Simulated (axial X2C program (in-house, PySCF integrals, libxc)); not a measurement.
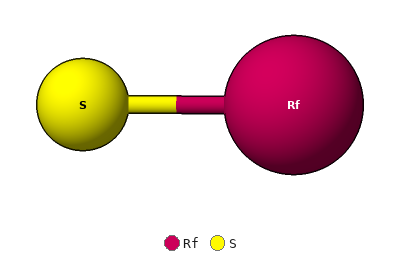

The molecule at the reference distance of 2.222 Å.

Relativistic diatomic calculation for RfS

System: RfS, single determinant with Ω = 1 (not the lowest found).
Method: PBE0, two-component X2C with atomic mean-field Coulomb and Gaunt terms, Rf dyall-cv3z, S dyall-av3z (cores contracted) (axial X2C program (in-house, PySCF integrals, libxc)).

## Results in brief

- outcome: converged
- bond length rₑ: 2.239 Å
- ωₑ: 476.9 cm⁻¹
- energy at the minimum: −39038.82477 hartree
- depth below the fragments: 4.91 eV
- hardware: 2 threads of Intel Xeon @ 2.90GHz (Ice Lake), 64 GiB of memory available, shared host
- wall time: 22 s (CPU time 45 s)
- peak memory: 6 GiB

## Input
```
{"zs": [104, 16], "q": 0, "bas": ["dyall-cv3z", "dyall-av3z"], "levels": ["PBE0", "HF", "BP86", "r2SCAN", "r2SCAN0"], "cc": true, "r0": 2.34, "thr": -2.0, "nmax": 140}
```

The line is the task of a batch: nuclear charges, charge, bases, the levels to run, a first guess of the distance and further settings. This report covers PBE0 with spin-orbit coupling. The log is that of the reference distance 2.222 Å, started from orbitals converged before.

Launched within a batch (the task file carries these settings):
```bash
python <driver script> task.json out
```

## Log
```
two-component X2C + atomic mean field  PBE0
basis functions 284  fitting functions 1280  grid points 5078
iter        total energy     max residual
   1     -39038.824637060     1.89e-06
   2     -39038.824637061     2.49e-06
converged
one-electron -53487.69623941  Coulomb 14744.58967035  exact exchange -157.99997080  xc functional -486.39624429  nuclear repulsion 396.28752429  atomic mean-field constant -47.60937719
```

## The points of the curve

```csv
R (Å),E (hartree),"dipole (D; origin at the first atom, positive when the second is positive)",highest filled (eV),lowest empty (eV)
1.933,−39038.760834,−4.33,−3.97,−2.81
2.022,−39038.796568,−4.82,−4.11,−2.96
2.089,−39038.812497,−5.17,−4.22,−3.07
2.155,−39038.821311,−5.50,−4.34,−3.18
2.222,−39038.824637,−5.81,−4.46,−3.30
2.300,−39038.823274,−6.15,−4.61,−3.42
2.377,−39038.817823,−6.44,−4.75,−3.55
2.478,−39038.806847,−6.74,−4.92,−3.69
2.600,−39038.790146,−6.97,−5.11,−3.83
```

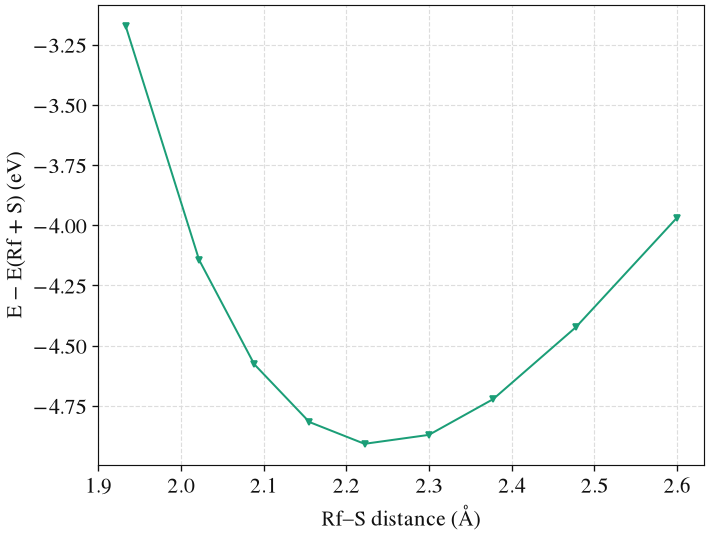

Energy at 9 bond lengths, for one set of occupations held fixed; the line joins the points. A polynomial of degree 6 through 9 points gives rₑ = 2.239 Å, ωₑ = 476.9 cm⁻¹, ωₑxₑ = 1.2 cm⁻¹ and Bₑ = 0.1178 cm⁻¹. The minimum lies 4.91 eV below Rf + S, each computed as one determinant at the same level.

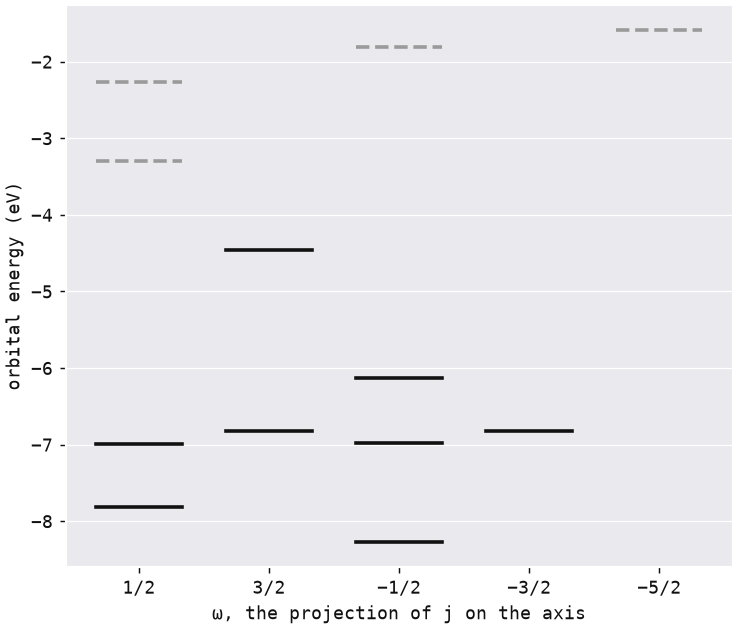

Orbital energies near the frontier at 2.22 Å, filled (solid) and empty (dashed). The highest filled spinor (3/2; 95 % Rf d) lies at −4.46 eV, the lowest empty one (1/2; 46 % Rf s, 18 % Rf p) at −3.30 eV.
